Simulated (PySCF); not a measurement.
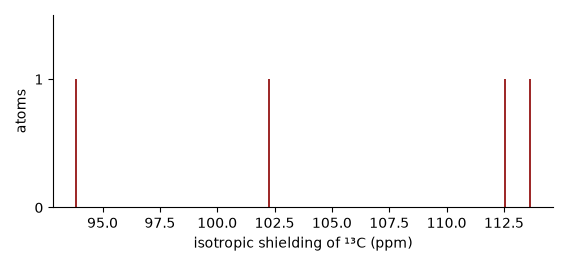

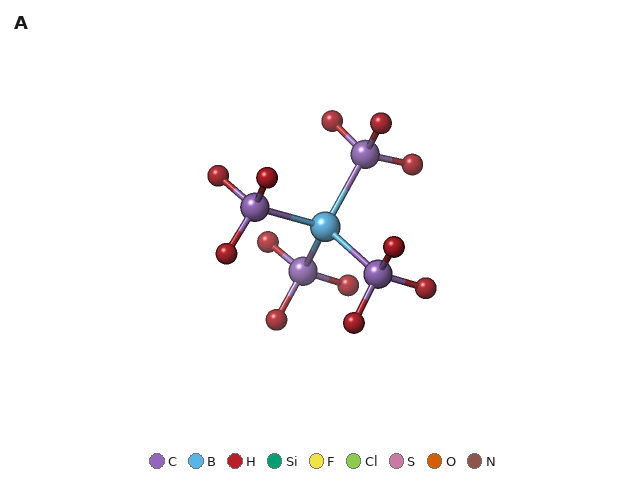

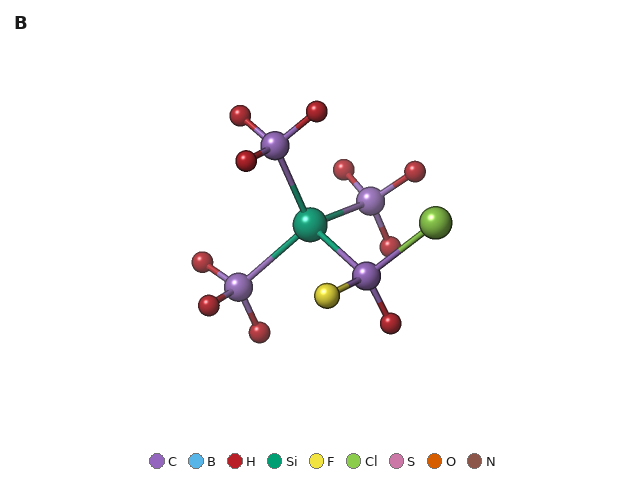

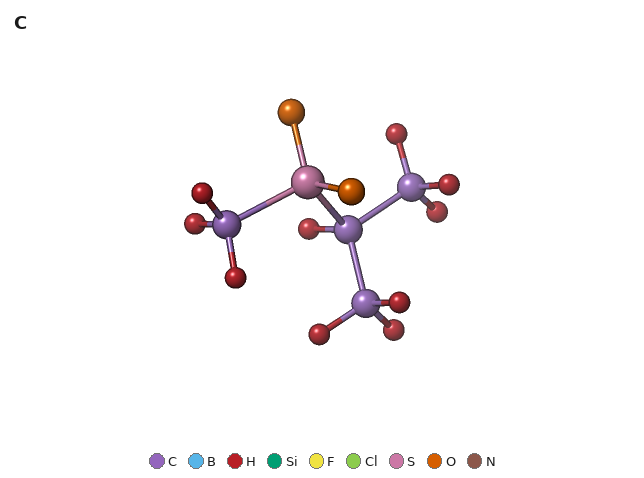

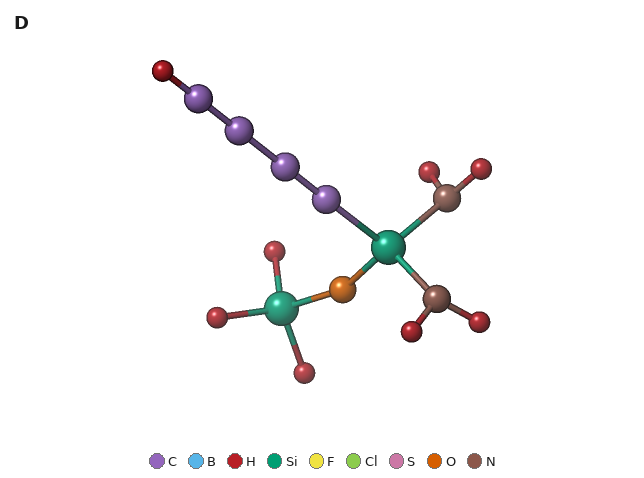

The sticks are computed shieldings of one of the molecules, for one fixed geometry (GFN2-xTB) with near-equal lines merged to their mean. Low shielding means a high chemical shift. Method: GIAO PBE0/pcSseg-1 NMR shielding, non-relativistic, gas phase (PySCF 2.14.0).

Question: Match the spectrum to a structure.

Answer: D, `C#CC#C[Si](N)(N)O[SiH3]`. Its 4 C atoms give lines at 93.8, 102.3, 112.5, 113.6 ppm.

The geometry is semi-empirical. Around B, Si such bond lengths and angles can be off by a tenth of an ångström or more and by several degrees, and values that hang on the shape move with them.

Timing: 4 timed runs behind this (PBE0/pcSseg-1 NMR shielding; inputs of 17 atoms) took 17 to 36 s of wall time each, on one thread (processor not recorded).
